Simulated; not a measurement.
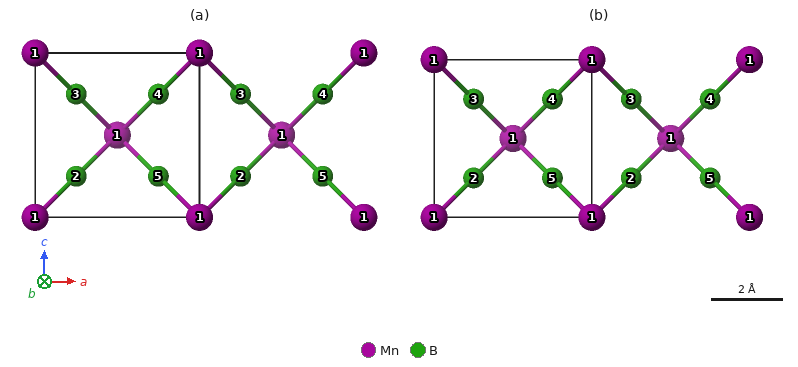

The structure of crystalline MnB4 (a generated structure, set up in Im-3m) (coarse preliminary run) before (left) and after (right) a relaxation, at one scale.

The picture is a ball-and-stick view of the conventional cell (2 times the calculation's cell), repeated 2 × 1 × 1 with one cell outlined, seen along the b axis. Lengths and directions refer to the drawn axes.

Level of theory: DFT PBE, scalar-relativistic, plane waves, PAW.

Input file:
```yaml
crystal:
  lattice:
    - [-2.31979765, 2.31979765, 2.31979765]
    - [2.31979765, -2.31979765, 2.31979765]
    - [2.31979765, 2.31979765, -2.31979765]
  atoms:
    - { symbol: Mn, position: [0.0, 0.0, 0.0], spin: 4.0 }
    - { symbol: B, position: [0.5, 0.5, 0.5] }
    - { symbol: B, position: [0.0, 0.0, 0.5] }
    - { symbol: B, position: [0.0, 0.5, 0.0] }
    - { symbol: B, position: [0.5, 0.0, 0.0] }
basis:
  ecutwfc: 420
kpoints:
  mp_grid: { grid: [6, 6, 6] }
hamiltonian:
  xc: pbe
scf:
  occupations: { method: gaussian, width: 0.1 }
  lower_state_search: "off"
output:
  forces: true
  stress: true
  eigenvalues: true
  populations: true
magnetization:
  spin_polarized: true
relax:
  adjacent_minimum: "off"
  f_tol: 0.04
  max_steps: 70
  cell: { stress_tol: 0.4 }
```

Run as
```bash
dft run input.yaml --threads 1 --pin off --max-ram 2560MiB --backend cpu --events-out ev --progress --plain --runs-dir out
```

Question: Describe what moved and what it gained.

Answer: After 3 accepted moves (4 points after the start) the energy has fallen by 88.6 meV per atom. All forces vanish by symmetry, so only the cell relaxes. Pressure: −22.02 GPa at the start and −0.13 GPa at the end. The SCF was repeated once at an unchanged geometry on a basis and grid sized afresh for the cell, which shifted the energy by 0.9 meV per atom at most. No atom moves by more than 0.005 Å relative to the cell. The drawn cell changes as follows: a = b = c 4.640 → 4.453 Å (−4.0 %); the volume changes by −11.6 %. Some distances before and after: Mn1–B2 2.009 → 1.928 Å. The space group stays Im-3m (No. 229). The program noted that the starting moments weren't kept.

Timing: a run of the PBE cell relaxation behind this (5 atoms in its input) took 14 s on one thread of Arm Neoverse V2, with a peak memory of 0.31 GiB. The host was shared, so the time is rough. The program was a development build.
